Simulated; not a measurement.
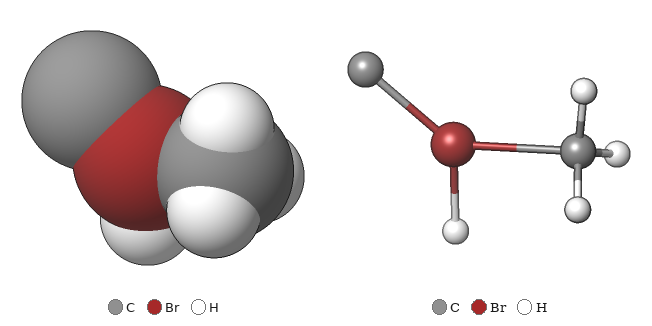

(Drawn from a calculation with the program.)

Both panels show the same species.

Charge +1, singlet.

What does the picture show?

Formula C₂H₄Br⁺. This geometry has Cs symmetry. Coordination: 1 C tetrahedral; 1 Br trigonal planar.

Timing: the PBE0-D4/def2-TZVP run behind this (7 atoms in its input) took 11 s of wall time on 2 threads of Intel Xeon 6975P-C. The host was shared with other jobs. The program was a development build.
